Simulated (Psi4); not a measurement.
# U-revPBE/aug-cc-pVDZ run of CH3OSi (SMILES O=C[SiH2])

Aim: the vertical ionisation energy of CH3OSi at U-revPBE/aug-cc-pVDZ, from 2 runs. 

The calculation is run with Psi4 1.11.

1 further run of the same task is left out (set aside as unsound or not needed).

### 1 The molecule

CH3OSi: 6 atoms, total charge 0, spin state doublet. SMILES: `O=C[SiH2]`. The shape is that of a GFN2-xTB optimisation.

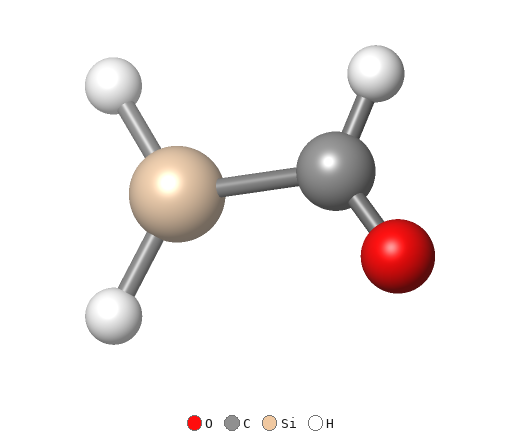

Viewed from a chosen angle; oxygen red, carbon grey, silicon light orange, hydrogen white.

### 2 A single-point energy at U-revPBE/aug-cc-pVDZ

The input, ch3osi.json:

```json
{
 "schema_name": "qcschema_input",
 "schema_version": 1,
 "molecule": {
  "schema_name": "qcschema_molecule",
  "schema_version": 2,
  "symbols": ["O", "C", "Si", "H", "H", "H"],
  "geometry": [-0.76628394, -3.16306138, 1.73036552, -0.45857984, -1.77522762, -0.1083191, 0.41481378, 1.59504223, 0.11189068, -0.71337161, -2.55685614, -2.03740822, 0.72246119, 3.03707334, -2.20230572, 0.80096042, 2.86304846, 2.50575794],
  "molecular_charge": 0,
  "molecular_multiplicity": 2,
  "fix_symmetry": "c1"
 },
 "driver": "energy",
 "model": {
  "method": "revpbe",
  "basis": "aug-cc-pVDZ"
 },
 "keywords": {
  "reference": "uks",
  "puream": true,
  "e_convergence": 1e-09,
  "d_convergence": 1e-08,
  "scf_type": "pk",
  "dft_radial_points": 99,
  "dft_spherical_points": 590,
  "maxiter": 200,
  "scf_properties": ["MULLIKEN_CHARGES", "LOWDIN_CHARGES", "MAYER_INDICES"]
 }
}
```

On the command line:

```
$ psi4 --qcschema ch3osi.json -n 1 --memory 1600MB
```

stdout:

```text
[...]
  Running in c1 symmetry.
[...]
  Nuclear repulsion =   89.590700435700484
[...]
  Multiplicity = 2
[...]
  Nalpha       = 16
  Nbeta        = 15
[...]
    Number of basis functions: 100
[...]
   @UKS iter   1:  -404.09941050073922   -1.10252e-01   7.94711e-03 ADIIS/DIIS
[...]
   @UKS iter  14:  -404.47207016843129   -1.33582e-11   8.68715e-09 DIIS
[...]
   @S^2 Observed:                7.570403600E-01
[...]
    Orbital Energies [Eh]
    ---------------------
    Alpha Occupied:
       1A    -65.467787     2A    -18.794289     3A     -9.993134
       4A     -5.092586     5A     -3.502595     6A     -3.496621
       7A     -3.496282     8A     -0.965289     9A     -0.584081
      10A     -0.488185    11A     -0.409805    12A     -0.377199
      13A     -0.362670    14A     -0.346507    15A     -0.212447
      16A     -0.196861
    Alpha Virtual:
      17A     -0.075874    18A     -0.033014    19A     -0.019679
      20A     -0.004806    21A      0.009347    22A      0.012300
      23A      0.018274    24A      0.026470    25A      0.050237
[...]
  @UKS Final Energy:  -404.47207016843129
   => Energetics <=
    Nuclear Repulsion Energy =             89.5907004357004837
    One-Electron Energy =                -735.1183702696650926
    Two-Electron Energy =                 276.9299455036347126
    DFT Exchange-Correlation Energy =     -35.8743458381013909
    Empirical Dispersion Energy =           0.0000000000000000
    VV10 Nonlocal Energy =                  0.0000000000000000
    Total Energy =                       -404.4720701684312871
[...]
 Multipole Moments:
 ------------------------------------------------------------------------------------
     Multipole            Electronic (a.u.)      Nuclear  (a.u.)        Total (a.u.)
 ------------------------------------------------------------------------------------
 L = 1.  Multiply by 2.5417464519 to convert [e a0] to [Debye]
 Dipole X            :         -0.3396115            0.5406274            0.2010159
 Dipole Y            :         -1.4326580            2.2775816            0.8449236
 Dipole Z            :          0.9635595           -1.5614253           -0.5978658
 Magnitude           :                                                    1.0543941
[...]
  Mulliken Charges: (a.u.)
   Center  Symbol    Alpha    Beta     Spin     Total
       1     O     4.31748  4.13516  0.18233 -0.45264
       2     C     2.78970  2.77194  0.01776  0.43836
       3    SI     7.59605  6.73260  0.86345 -0.32866
       4     H     0.61807  0.63539 -0.01732 -0.25347
       5     H     0.32842  0.36202 -0.03360  0.30955
       6     H     0.35027  0.36288 -0.01261  0.28685
   Total alpha = 16.00000, Total beta = 15.00000, Total charge =  0.00000
  Lowdin Charges: (a.u.)
   Center  Symbol    Alpha    Beta     Spin     Total
[...]
```

The result, in JSON:

```text
{
 "driver": "energy",
 "model": {
  "method": "revpbe",
  "basis": "aug-cc-pVDZ"
 },
 "success": true,
 "return_result": -404.4720701684313,
 "properties": {
  "calcinfo_nbasis": 100,
  "calcinfo_nmo": 100,
  "calcinfo_nalpha": 16,
  "calcinfo_nbeta": 15,
  "calcinfo_natom": 6,
  "nuclear_repulsion_energy": 89.59070043570048,
  "return_energy": -404.4720701684313,
  "scf_one_electron_energy": -735.1183702696651,
  "scf_two_electron_energy": 276.9299455036347,
  "scf_xc_energy": -35.87434583810139,
  "scf_dipole_moment": [0.20101591053474194, 0.844923601761111, -0.5978658142249685],
  "scf_total_energy": -404.4720701684313,
  "scf_iterations": 14
 }
}
```

Wall time 24 s (1 thread of Intel Xeon 6975P-C (Granite Rapids), shared host); peak memory 0.81 GiB.

### 3 The singlet cation: energy and forces at revPBE/aug-cc-pVDZ

The input, ch3osi.dat:

```
memory 1.6 GB

molecule molecule1 {
  1 1
  O
  C 1 1.22987
  Si 2 1.846065 1 124.06302
  H 2 1.109664 1 119.28339 3 -179.94936
  H 3 1.452069 2 118.85101 4 -0.02165
  H 3 1.448008 5 118.5852 2 -179.86538
  symmetry c1
}

set {
  reference            rks
  puream               true
  e_convergence        1e-09
  d_convergence        1e-08
  scf_type             pk
  dft_radial_points    99
  dft_spherical_points 590
}

result = gradient('revpbe/aug-cc-pVDZ')
print_variables()
```

On the command line:

```
$ psi4 -i ch3osi.dat -o ch3osi.out -n 1
```

ch3osi.out:

```text
[...]
  Running in c1 symmetry.
[...]
  Nuclear repulsion =   89.590703919207044
[...]
  Multiplicity = 1
[...]
  Nalpha       = 15
  Nbeta        = 15
[...]
    Number of basis functions: 100
[...]
   @RKS iter   1:  -404.02053780109514   -3.13793e-02   5.15458e-03 DIIS/ADIIS
[...]
   @RKS iter  12:  -404.16069014140106   -7.44649e-12   4.51266e-09 DIIS
[...]
    Orbital Energies [Eh]
    ---------------------
    Doubly Occupied:
       1A    -65.775073     2A    -19.046768     3A    -10.233475
       4A     -5.393379     5A     -3.808320     6A     -3.795103
       7A     -3.794599     8A     -1.203792     9A     -0.831065
      10A     -0.726266    11A     -0.645571    12A     -0.615608
      13A     -0.595134    14A     -0.587995    15A     -0.445271
[...]
  @RKS Final Energy:  -404.16069014140106
   => Energetics <=
    Nuclear Repulsion Energy =             89.5907039192070442
    One-Electron Energy =                -726.9937556149534430
    Two-Electron Energy =                 268.8331494177342620
    DFT Exchange-Correlation Energy =     -35.5907878633889041
    Empirical Dispersion Energy =           0.0000000000000000
    VV10 Nonlocal Energy =                  0.0000000000000000
    Total Energy =                       -404.1606901414010622
[...]
 Multipole Moments:
 ------------------------------------------------------------------------------------
     Multipole            Electronic (a.u.)      Nuclear  (a.u.)        Total (a.u.)
 ------------------------------------------------------------------------------------
 L = 1.  Multiply by 2.5417464519 to convert [e a0] to [Debye]
 Dipole X            :          0.0035928           -0.0034384            0.0001544
 Dipole Y            :          0.0282032           -0.8973604           -0.8691572
 Dipole Z            :         -0.8764308            2.6669150            1.7904842
 Magnitude           :                                                    1.9902935
[...]
  -Total Gradient:
     Atom            X                  Y                   Z
    ------   -----------------  -----------------  -----------------
       1        0.000005683378     0.011809199211    -0.008437515053
       2       -0.000016242795    -0.040641459614     0.032776797397
       3       -0.000012399458     0.019780277711    -0.008021457238
       4        0.000002153355    -0.006581604453    -0.006797281895
       5        0.000002174795    -0.001953488159    -0.018705457515
       6        0.000018643202     0.017581227033     0.009180752166
[...]
```

Run time: 23 s. Hardware: 1 thread of Intel Xeon 6975P-C (Granite Rapids), shared host; peak memory 0.81 GiB.

### 4 Summary of results

Level: U-revPBE/aug-cc-pVDZ.

| quantity | value |
| --- | --- |
| doublet CH3OSi: total energy | -404.47207 Eh |
| doublet CH3OSi: dipole moment | 2.68 D |
| doublet CH3OSi: HOMO energy (highest over α and β) | -5.36 eV |
| doublet CH3OSi: LUMO energy (lowest over α and β) | -4.04 eV |
| doublet CH3OSi: ⟨S²⟩ | 0.757 |
| singlet cation: total energy | -404.16069 Eh |
| singlet cation: HOMO energy | -12.12 eV |
| singlet cation: LUMO energy | -11.51 eV |
| singlet cation: HOMO–LUMO gap | 0.61 eV |
| singlet cation: largest force on an atom | 2.685 eV/Å |
| vertical ionisation energy (to the singlet cation) | 8.473 eV |

In words: Removing an electron at fixed nuclei costs 8.47 eV (195 kcal/mol). Only the singlet of the ionised species was computed; a triplet could lie lower.
